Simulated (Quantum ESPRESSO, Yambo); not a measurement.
# SnSe2 (1T monolayer): G0W0 with Yambo, start to end, part 2 of 3

How does a plane-wave GW calculation on SnSe2 (1T monolayer) run from the first input to the gap?

Quantum ESPRESSO 7.5 and Yambo 5.3.0; PBE and many-body steps on it, plane waves. Known limits of the many-body steps: not at the basis limit; no spin-orbit coupling.

So far. Step 3 (Ground state): The gap is indirect, with the least direct gap 0.30 eV higher.

### Step 4. Bands along the symmetry lines

Level of this step: DFT, PBE, plane waves, norm-conserving pseudopotentials (Quantum ESPRESSO).

Levels along a band path, at the cheap level, show where the edges lie and whether the meshes to come will hold them.

File pw.in:

```
&control
  calculation = 'bands'
  prefix = 'x'
  outdir = 'o'
  pseudo_dir = 'pseudo'
/
&system
  ibrav = 0
  nat = 3
  ntyp = 2
  ecutwfc = 104.0
  nbnd = 41
  force_symmorphic = .true.
/
&electrons
  conv_thr = 1e-9
  electron_maxstep = 80
  diago_full_acc = .true.
  diago_thr_init = 5e-6
/
ATOMIC_SPECIES
  Sn 118.71 Sn.upf
  Se 78.971 Se.upf
CELL_PARAMETERS angstrom
  3.8732937303 -0.0000000001 0.0000000000
  -1.9366468651 3.3543707668 0.0000000000
  0.0000000000 0.0000000000 15.0000000000
ATOMIC_POSITIONS crystal
  Sn 0.0000000000 0.0000000000 0.5000000000
  Se 0.3333333333 0.6666666667 0.6063661892
  Se 0.6666666667 0.3333333333 0.3936338108
K_POINTS crystal
  25
  0.00000000 0.00000000 0.00000000 1
  0.06250000 0.00000000 0.00000000 1
  0.12500000 0.00000000 0.00000000 1
  0.18750000 0.00000000 0.00000000 1
  0.25000000 0.00000000 0.00000000 1
  0.31250000 0.00000000 0.00000000 1
  0.37500000 0.00000000 0.00000000 1
  0.43750000 0.00000000 0.00000000 1
  0.50000000 0.00000000 0.00000000 1
  0.47916667 0.04166667 0.00000000 1
  0.45833333 0.08333333 0.00000000 1
  0.43750000 0.12500000 0.00000000 1
  0.41666666 0.16666666 0.00000000 1
  0.39583333 0.20833333 0.00000000 1
  0.37500000 0.25000000 0.00000000 1
  0.35416666 0.29166666 0.00000000 1
  0.33333333 0.33333333 0.00000000 1
  0.29166666 0.29166666 0.00000000 1
  0.25000000 0.25000000 0.00000000 1
  0.20833333 0.20833333 0.00000000 1
  0.16666666 0.16666666 0.00000000 1
  0.12500000 0.12500000 0.00000000 1
  0.08333333 0.08333333 0.00000000 1
  0.04166667 0.04166667 0.00000000 1
  0.00000000 0.00000000 0.00000000 1
```

Command:

```console
> OMP_NUM_THREADS=1 mpirun -n 8 pw.x -nk 8 -in pw.in > pw.out
```

Output:

```text
[banner, memory and clock lines left out]
Program PWSCF v.7.5 starts

     Atomic positions and unit cell read from directory:
     o/x.save/

     Message from routine setup:
     using ibrav=0 with symmetry is DISCOURAGED, use correct ibrav instead

     G-vector sticks info

     bravais-lattice index     =            0
     lattice parameter (alat)  =       7.3195  a.u.
     unit-cell volume          =    1315.1623 (a.u.)^3
     number of atoms/cell      =            3
     number of atomic types    =            2
     number of electrons       =        70.00
     number of Kohn-Sham states=           41
     kinetic-energy cutoff     =     104.0000  Ry
     charge density cutoff     =     416.0000  Ry
     Exchange-correlation= PBE
                           (   1   4   3   4   0   0   0)

     celldm(1)=   7.319464  celldm(2)=   0.000000  celldm(3)=   0.000000
     celldm(4)=   0.000000  celldm(5)=   0.000000  celldm(6)=   0.000000

     crystal axes: (cart. coord. in units of alat)
               a(1) = (   1.000000  -0.000000   0.000000 )
               a(2) = (  -0.500000   0.866025   0.000000 )
               a(3) = (   0.000000   0.000000   3.872673 )

     reciprocal axes: (cart. coord. in units 2 pi/alat)
               b(1) = (  1.000000  0.577350 -0.000000 )
               b(2) = (  0.000000  1.154701 -0.000000 )
               b(3) = ( -0.000000 -0.000000  0.258220 )
     Pseudo is Norm-conserving + core correction, Zval = 22.0
     Generated using ONCVPSP code by D. R. Hamann
     Using radial grid of 1628 points,  6 beta functions with:
     Pseudo is Norm-conserving + core correction, Zval = 24.0
     Generated using ONCVPSP code by D. R. Hamann
     Using radial grid of 1214 points,  6 beta functions with:
     Sn               22.00   118.71000     Sn( 1.00)
     Se               24.00    78.97100     Se( 1.00)

     12 Sym. Ops., with inversion, found

   Cartesian axes

     site n.     atom                  positions (alat units)
         1        Sn     tau(   1) = (   0.0000000   0.0000000   1.9363365  )
         2        Se     tau(   2) = (  -0.0000000   0.5773503   2.3482580  )
         3        Se     tau(   3) = (   0.5000000   0.2886751   1.5244150  )

     number of k points=    25
                       cart. coord. in units 2pi/alat
        k(    1) = (   0.0000000   0.0000000   0.0000000), wk =   0.0800000
        k(    2) = (   0.0625000   0.0360844   0.0000000), wk =   0.0800000
        k(    3) = (   0.1250000   0.0721688   0.0000000), wk =   0.0800000
[...]
[... 13 further rows ...]
        k(   24) = (   0.0416667   0.0721688   0.0000000), wk =   0.0800000
        k(   25) = (   0.0000000   0.0000000   0.0000000), wk =   0.0800000

     Dense  grid:   188435 G-vectors     FFT dimensions: (  48,  48, 192)

     The potential is recalculated from file :
     o/x.save/charge-density

     Starting wfcs are   39 randomized atomic wfcs +    2 random wfcs

     Band Structure Calculation

     End of band structure calculation

          k = 0.0000 0.0000 0.0000 ( 23571 PWs)   bands (ev):

  -206.8599-206.8599-146.3526-146.3526-146.3526-146.3526-146.3115-146.3115
  -129.0131 -84.7911 -84.7911 -84.7816 -46.5343 -46.5343 -46.5343 -46.5343
   -46.4965 -46.4965 -46.4963 -46.4963 -46.4839 -46.4838 -20.9839 -20.9839
   -20.9542 -20.9443 -20.9443 -13.1677 -11.9089  -5.3988  -0.8823  -0.3200
[...]
5.8994

          k = 0.0625 0.0361 0.0000 ( 23549 PWs)   bands (ev):

  -206.8599-206.8599-146.3526-146.3526-146.3526-146.3526-146.3115-146.3115
[...]
5.9273

          k = 0.1250 0.0722 0.0000 ( 23527 PWs)   bands (ev):

  -206.8599-206.8599-146.3526-146.3526-146.3526-146.3526-146.3115-146.3115
[...]
6.0101

[...]
k = 0.0417 0.0722 0.0000 ( 23551 PWs)   bands (ev):

  -206.8599-206.8599-146.3526-146.3526-146.3526-146.3526-146.3115-146.3115
[...]
5.9367

          k = 0.0000 0.0000 0.0000 ( 23571 PWs)   bands (ev):

  -206.8599-206.8599-146.3526-146.3526-146.3526-146.3526-146.3115-146.3115
[...]
-20.9542 -20.9443 -20.9443 -13.1677 -11.9089  -5.3988  -0.8823  -0.3200
    -0.3200   0.0535   0.0535   1.6252   3.1878   4.7041   4.7041   5.2910
     5.8994

     XML data file, pseudopotentials, collected wavefunctions
```

The job ended after 12 s (8 MPI ranks of Arm Neoverse V2, shared host; peak memory 1.6 GiB; 99 s of CPU time).

Numbers from this step:

```
gap                        : 0.7831 eV
k of the valence top       : 0.125, 0, 0
k of the conduction bottom : 0.5, 0, 0
least direct gap           : 1.098 eV
```

The gap is 0.783 eV, −0.059 eV from the run before at this level.

Electronic bands along the path, in eV, zero at the top of the highest filled band:

| point | band 32 | band 33 | band 34 | band 35 | band 36 | band 37 | band 38 | band 39 |
| --- | --- | --- | --- | --- | --- | --- | --- | --- |
| Γ | -0.46 | -0.46 | -0.09 | -0.09 | 1.48 | 3.05 | 4.56 | 4.56 |
| M | -2.19 | -2.14 | -0.65 | -0.31 | 0.78 | 4.09 | 5.43 | 5.72 |
| K | -3.50 | -3.12 | -0.78 | -0.78 | 1.80 | 5.27 | 5.27 | 6.52 |
| Γ | -0.46 | -0.46 | -0.09 | -0.09 | 1.48 | 3.05 | 4.56 | 4.56 |

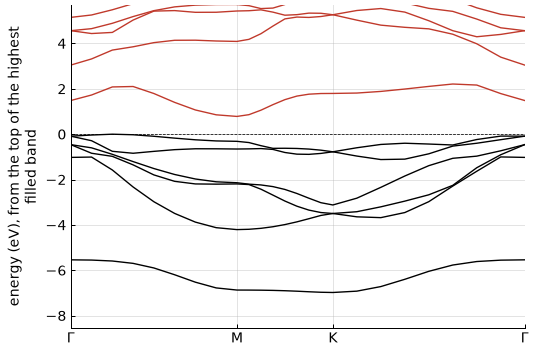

Electronic bands along the path; lines of filled and empty bands in two colours.

### Step 5. Empty states on the mesh, 6×6×1 mesh, 98 bands

The sums over transitions need many empty states on a uniform mesh; this step solves for them.

File pw.in:

```
&control
  calculation = 'nscf'
  prefix = 'x'
  outdir = 'o'
  pseudo_dir = 'pseudo'
/
&system
  ibrav = 0
  nat = 3
  ntyp = 2
  ecutwfc = 104.0
  nbnd = 98
  force_symmorphic = .true.
/
&electrons
  conv_thr = 1e-9
  electron_maxstep = 80
  diago_full_acc = .true.
  diago_thr_init = 5e-6
/
ATOMIC_SPECIES
  Sn 118.71 Sn.upf
  Se 78.971 Se.upf
CELL_PARAMETERS angstrom
  3.8732937303 -0.0000000001 0.0000000000
  -1.9366468651 3.3543707668 0.0000000000
  0.0000000000 0.0000000000 15.0000000000
ATOMIC_POSITIONS crystal
  Sn 0.0000000000 0.0000000000 0.5000000000
  Se 0.3333333333 0.6666666667 0.6063661892
  Se 0.6666666667 0.3333333333 0.3936338108
K_POINTS automatic
  6 6 1 0 0 0
```

Command:

```console
> OMP_NUM_THREADS=1 mpirun -n 8 pw.x -nk 4 -in pw.in > pw.out
```

Output:

```text
[banner, memory and clock lines left out]
Program PWSCF v.7.5 starts

     Atomic positions and unit cell read from directory:
     o/x.save/

     Message from routine setup:
     using ibrav=0 with symmetry is DISCOURAGED, use correct ibrav instead

     bravais-lattice index     =            0
     lattice parameter (alat)  =       7.3195  a.u.
     unit-cell volume          =    1315.1623 (a.u.)^3
     number of atoms/cell      =            3
     number of atomic types    =            2
     number of electrons       =        70.00
     number of Kohn-Sham states=           98
     kinetic-energy cutoff     =     104.0000  Ry
     charge density cutoff     =     416.0000  Ry
     Exchange-correlation= PBE
                           (   1   4   3   4   0   0   0)

     celldm(1)=   7.319464  celldm(2)=   0.000000  celldm(3)=   0.000000
     celldm(4)=   0.000000  celldm(5)=   0.000000  celldm(6)=   0.000000

     crystal axes: (cart. coord. in units of alat)
               a(1) = (   1.000000  -0.000000   0.000000 )
               a(2) = (  -0.500000   0.866025   0.000000 )
               a(3) = (   0.000000   0.000000   3.872673 )

     reciprocal axes: (cart. coord. in units 2 pi/alat)
               b(1) = (  1.000000  0.577350 -0.000000 )
               b(2) = (  0.000000  1.154701 -0.000000 )
               b(3) = ( -0.000000 -0.000000  0.258220 )
     Pseudo is Norm-conserving + core correction, Zval = 22.0
     Generated using ONCVPSP code by D. R. Hamann
     Using radial grid of 1628 points,  6 beta functions with:
     Pseudo is Norm-conserving + core correction, Zval = 24.0
     Generated using ONCVPSP code by D. R. Hamann
     Using radial grid of 1214 points,  6 beta functions with:
     Sn               22.00   118.71000     Sn( 1.00)
     Se               24.00    78.97100     Se( 1.00)

     12 Sym. Ops., with inversion, found

   Cartesian axes

     site n.     atom                  positions (alat units)
         1        Sn     tau(   1) = (   0.0000000   0.0000000   1.9363365  )
         2        Se     tau(   2) = (  -0.0000000   0.5773503   2.3482580  )
         3        Se     tau(   3) = (   0.5000000   0.2886751   1.5244150  )

     number of k points=     7
                       cart. coord. in units 2pi/alat
        k(    1) = (   0.0000000   0.0000000   0.0000000), wk =   0.0555556
        k(    2) = (   0.0000000   0.1924501   0.0000000), wk =   0.3333333
        k(    3) = (   0.0000000   0.3849002   0.0000000), wk =   0.3333333
        k(    4) = (  -0.0000000  -0.5773503   0.0000000), wk =   0.1666667
        k(    5) = (   0.1666667   0.2886751   0.0000000), wk =   0.3333333
        k(    6) = (   0.1666667   0.4811252   0.0000000), wk =   0.6666667
        k(    7) = (   0.3333333   0.5773503   0.0000000), wk =   0.1111111

     Dense  grid:   188435 G-vectors     FFT dimensions: (  48,  48, 192)

     The potential is recalculated from file :
     o/x.save/charge-density

     Starting wfcs are   39 randomized atomic wfcs +   59 random wfcs

     Band Structure Calculation

     End of band structure calculation

          k = 0.0000 0.0000 0.0000 ( 23571 PWs)   bands (ev):

  -206.8599-206.8599-146.3526-146.3526-146.3526-146.3526-146.3115-146.3115
  -129.0131 -84.7911 -84.7911 -84.7816 -46.5343 -46.5343 -46.5343 -46.5343
   -46.4965 -46.4965 -46.4963 -46.4963 -46.4839 -46.4838 -20.9839 -20.9839
   -20.9542 -20.9443 -20.9443 -13.1677 -11.9089  -5.3988  -0.8823  -0.3200
[...]
27.9306  28.4876

          k = 0.0000 0.1925 0.0000 ( 23527 PWs)   bands (ev):

  -206.8599-206.8599-146.3526-146.3526-146.3526-146.3526-146.3115-146.3115
[...]
26.8501  27.6149

          k = 0.0000 0.3849 0.0000 ( 23518 PWs)   bands (ev):

  -206.8599-206.8599-146.3526-146.3526-146.3526-146.3526-146.3115-146.3115
[...]
22.8607  24.0487  24.3172  24.5531  24.9296  25.0596  25.4372  25.7709
    26.0411  26.1587  26.5185  26.7777  26.8342  26.9312  27.2346  27.5548
    27.9045  28.4210

          k =-0.0000-0.5774 0.0000 ( 23560 PWs)   bands (ev):

     [... further k-points ...]

     highest occupied, lowest unoccupied level (ev):     0.1302    0.9237

     XML data file, pseudopotentials, collected wavefunctions
```

Elapsed: 17 s, on 8 MPI ranks; peak memory 1.3 GiB.

Numbers from this step:

- gap: 0.7935 eV
- k of the valence top: 0, 0.1667, 0
- k of the conduction bottom: 0, -0.5, 0
- least direct gap: 1.098 eV
- k points computed: 7
- lowest point of the top converged band, above the valence top: 27.26 eV

On this mesh the gap is 0.793 eV.

### Step 6. Conversion and set-up

This step: Yambo 5.3.0; conversion and set-up on PBE, plane waves, norm-conserving pseudopotentials.

The states are converted to the many-body program's format and the q mesh is built.

Command:

```console
> (cd o/x.save; p2y > p2y.log; mv SAVE ../..); yambo > setup.log
```

Output:

```text
 Yambo, version 5.3.0

 [02] CORE Variables Setup
 =========================

  [02.01] Unit cells
  ==================

  Cell kind             :  HCP
  Atoms in the cell     :  Sn  Se
  number of Sn atoms    :  1
  number of Se atoms    :  2

  List of atomic masses
  Mass of Sn    :  118.7100
  Mass of Se    :  78.97100

  List of atomic coordinates    : [cc]
  Sn1       :   0.00000   0.00000  14.17295  order 1
  Se1       : -0.30298E-09   4.2259       17.188      order 2
  Se2       :   3.65973   2.11295  11.15790  order 3

  Alat factors          :   7.31946   6.33884  28.34589 [a.u.]
  Direct lattice volume :   1315.16    [a.u.]
  Direct lattice vectors:  A[ 1 ]  A[ 2 ]  A[ 3 ]
   A[ 1 ]:   1.0000     -0.29812E-10   0.0000      [iru]
    7.3195     -0.18897E-09   0.0000      [cc]
   A[ 2 ]: -0.500000  1.000000  0.000000  [iru]
  -3.659732  6.338842  0.000000  [cc]
   A[ 3 ]:  0.000000  0.000000  1.000000  [iru]
    0.00000   0.00000  28.34589  [cc]

  Recip. lattice volume :  0.188608 [a.u.]
  Recip. lattice vectors:  B[ 1 ]  B[ 2 ]  B[ 3 ]
   B[ 1 ]:  1.000000  0.500000  0.000000  [iku]
   0.858421  0.495610 -0.000000  [cc]
   B[ 2 ]:  0.29812E-10   1.0000       0.0000      [iku]
   0.25591E-10  0.99122      -0.0000      [cc]
   B[ 3 ]:  0.000000  0.000000  1.000000  [iku]
  -0.000000 -0.000000  0.221661  [cc]

  [02.02] Symmetries
  ==================

  Inversion symmetry    : yes
  Spatial inversion     : yes
  Inversion index       :   7
  K-space Time-reversal : no
  Magnetic symmetries   : no
  Group table correct   : yes
  Symmetries units      :  [cc]

   [S  1]:   1.0000     -0.95069E-27   0.0000      0.23241E-17   1.0000       0.0000       0.0000       0.0000       1.0000
   [S  2]:   1.0000     -0.51636E-10   0.0000     -0.29812E-10  -1.0000       0.0000       0.0000       0.0000      -1.0000
   [S  3]: -0.500000  0.866025  0.000000 -0.866025 -0.500000  0.000000  0.000000  0.000000  1.000000
[...]
[S 11]:  0.500000  0.866025  0.000000  0.866025 -0.500000  0.000000  0.000000  0.000000  1.000000
   [S 12]:  0.500000 -0.866025  0.000000 -0.866025 -0.500000  0.000000  0.000000  0.000000  1.000000

  [02.03] Reciprocal space
  ========================

  nG shells         :   8183
  nG charge         :  188435
  nG WFs            :  27503
  nC WFs            :  23640
  G-vecs. in first 80 shells:  [ Number ]
     1    3    5    7    9   15   27   39   41
    53   65   67   79   81   93   99  111  123
   125  137  149  161  167  179  181  193  205
[...]
809   811   823   835   841   865   877   889
  ...
  Shell energy in first 80 shells:  [ mHa ]
[...]
4323.21      4421.32      4421.72      4445.89      4446.36      4519.59      4642.43      4642.58      4643.06
    4814.39      4815.10      4937.62      5011.09      5011.40      5035.50      5305.73      5306.36      5428.72
[...]
K/Q-points units:
  rlu = crystal or reduced units; cc = cartesian coordinates; iku = interal k-units

  K [1]          [rlu]:  0.000000  0.000000  0.000000
         WF components:  23571
  K [2]          [rlu]: -0.18335E-26  0.16667       0.0000
         WF components:  23527
  K [3]          [rlu]: -0.36669E-26  0.33333       0.0000
         WF components:  23518
  K [4]          [rlu]:  0.70890E-26 -0.50000       0.0000
         WF components:  23560
  K [5]          [rlu]:  0.166667  0.166667  0.000000
         WF components:  23534
  K [6]          [rlu]:  0.166667  0.333333  0.000000
         WF components:  23572
  K [7]          [rlu]:  0.333333  0.333333  0.000000
         WF components:  23640

  [02.05] Energies & Occupations
  ==============================

  [X] === General ===
  [X] Electronic Temperature                        :  0.000000  0.000000 [eV K]
  [X] Bosonic    Temperature                        :  0.000000  0.000000 [eV K]
  [X] Finite Temperature mode                       : no
  [X] El. density                                   :  0.35918E+24 [cm-3]
  [X] Fermi Level                                   :  0.130244 [eV]

  [X] === Gaps and Widths ===
  [X] Conduction Band Min                           :  0.793471 [eV]
  [X] Valence Band Max                              :  0.000000 [eV]
  [X] Filled Bands                                  :   35
  [X] Empty Bands                                   :   36   98
  [X] Direct Gap                                    :  1.097955 [eV]
  [X] Direct Gap localized at k                     :   4
  [X] Indirect Gap                                  :  0.793471 [eV]
  [X] Indirect Gap between kpts                     :   2   4
  [X] Last valence band width                       :  0.765718 [eV]
  [X] 1st conduction band width                     :  1.360905 [eV]

  E @ K [1]:  [eV]
  -206.9901 -206.9901 -146.4828 -146.4828 -146.4828 -146.4828 -146.4417 -146.4417
[...]
occ @ K [1]
[...]
E @ K [2]:  [eV]
[...]
occ @ K [2]
[...]
E @ K [3]:  [eV]
[...]
occ @ K [3]
[...]
E @ K [4]:  [eV]
[...]
occ @ K [4]
[...]
E @ K [5]:  [eV]
[...]
occ @ K [5]
[...]
E @ K [6]:  [eV]
[...]
occ @ K [6]
[...]
E @ K [7]:  [eV]
[...]
occ @ K [7]
[...]
0.000000  0.000000  0.000000  0.000000  0.000000  0.000000  0.000000  0.000000
   0.000000  0.000000  0.000000  0.000000  0.000000  0.000000  0.000000  0.000000

 [03] Transferred momenta grid and indexing
 ==========================================

 IBZ Q-points                                      :   7
 BZ  Q-points                                      :   36

 K/Q-points units:
 rlu = crystal or reduced units; cc = cartesian coordinates; iku = interal k-units

 Q [1]          [rlu]:  0.000000  0.000000  0.000000
 Q [2]          [rlu]:  0.44728E-18  0.16667       0.0000
 Q [3]          [rlu]:  0.89455E-18  0.33333       0.0000
 Q [4]          [rlu]: -0.13418E-17 -0.50000       0.0000
 Q [5]          [rlu]:  0.166667  0.166667  0.000000
 Q [6]          [rlu]:  0.166667  0.333333  0.000000
 Q [7]          [rlu]:  0.333333  0.333333  0.000000

  [03.01] X indexes
  =================

   [03.01.01] Sigma indexes
   ========================

 [06] Game Over & Game summary
```

(Part 2 of 3 ends here.)

[Paths, hosts, dates, memory and timing lines, banners, echoed tables and standing remarks are left out of the program output.]

[Logs are printed without paths, hosts, clocks, repeated set-up lines and the standing remarks that a program may print on its own settings, such as how far it seeks lower states.]

[Runs of the session that timed out or met a known fault of the program may be left out.]

[Hosts, paths, dates, database ids (printed as entryN), source tags and the programs' standing remarks are cut or masked in the printed files.]
